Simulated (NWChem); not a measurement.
## Run report: SiF4, energy and gradient calculation

The run: energy and gradient calculation of SiF4. Method and program: HF/3-21G, RHF (NWChem 7.3.0).

The geometry comes from this level: PBE0-D4/def2-TZVP.

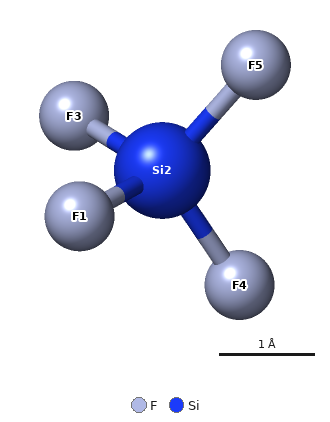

The input geometry (ball-and-stick view, seen at a tilt; atoms are numbered from 1 in the order of the input). Bond lengths as drawn: F–Si 1.56 Å.

**Input**
```python
from ase import Atoms
from ase.calculators.nwchem import NWChem

mol = Atoms(['F', 'Si', 'F', 'F', 'F'], positions=[
    [0.143200, -0.791930, 1.338460],
    [0.000000, -0.000000, -0.000000],
    [-1.047100, 1.144420, 0.181750],
    [-0.477230, -0.967810, -1.129040],
    [1.381130, 0.615320, -0.391170],
])

calc = NWChem(
    label='input',
    theory='scf',
    memory='2200 mb',
    basis='3-21G',
    basispar='spherical bse',
    scf={'nopen': '0', 'rhf': None, 'thresh': '1e-08', 'maxiter': '80'},
)
mol.calc = calc

forces = mol.get_forces()
print("Total energy (eV):", round(mol.get_potential_energy(), 6))
print("forces (eV/A):")
for s, f in zip(mol.symbols, forces):
    print(f"{s:2s} {f[0]:10.5f} {f[1]:10.5f} {f[2]:10.5f}")
print("dipole (e A):", mol.get_dipole_moment().round(4))
```

**File input.nwi**
```
title "input"

permanent_dir input

scratch_dir input

start input

geometry units angstrom nocenter noautosym noautoz
  F  1.4319999999999999e-01 -7.9193000000000002e-01 1.3384600000000000e+00
  Si 0.0000000000000000e+00 -0.0000000000000000e+00 -0.0000000000000000e+00
  F  -1.0470999999999999e+00 1.1444200000000000e+00 1.8174999999999999e-01
  F  -4.7722999999999999e-01 -9.6780999999999995e-01 -1.1290400000000000e+00
  F  1.3811300000000000e+00 6.1531999999999998e-01 -3.9117000000000002e-01
end

memory 2200 mb

basis spherical bse noprint
   * library 3-21G
end

scf
  nopen 0
  rhf
  thresh 1e-08
  maxiter 80
end

task scf gradient
```

Run on 1 thread of Intel Xeon (Granite Rapids), 12 GiB of memory available, shared host.

Launched with:
```bash
export ASE_NWCHEM_COMMAND="nwchem PREFIX.nwi > PREFIX.nwo"
python run.py
```

**The program's output**
```
Total energy (eV): -18592.727923
forces (eV/A):
F     0.10932   -0.60406    1.02078
Si    0.00010    0.00026   -0.00005
F    -0.79838    0.87268    0.13848
F    -0.36407   -0.73811   -0.86101
F     1.05307    0.46923   -0.29815
dipole (e A): [ 0.  0. -0.]
```

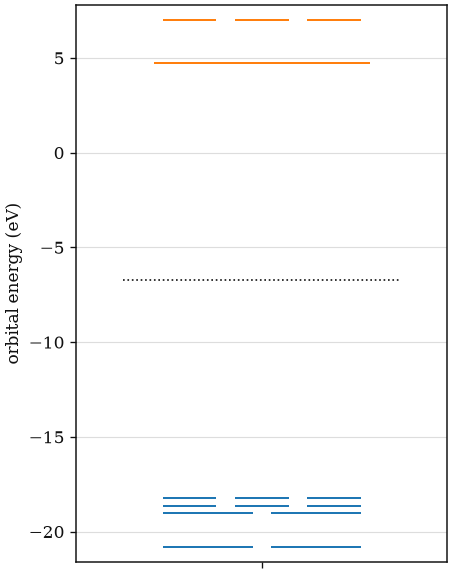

Orbital energies near the frontier; the dotted line parts filled from empty levels, and levels within 0.02 eV of each other stand side by side. Highest filled −18.20 eV, lowest empty 4.72 eV, 22.92 eV apart.

**Results in brief**

```json
{"quantity": "outcome", "value": "converged"}
{"quantity": "total energy", "value": "−683.270154 hartree"}
{"quantity": "basis functions", "value": "49"}
{"quantity": "largest force", "value": "1.191 eV/Å"}
{"quantity": "HOMO", "value": "−18.20 eV"}
{"quantity": "LUMO", "value": "4.72 eV"}
{"quantity": "dipole moment", "value": "0.00 D"}
{"quantity": "wall time", "value": "1.9 s"}
{"quantity": "peak memory", "value": "0.1 GiB"}
```
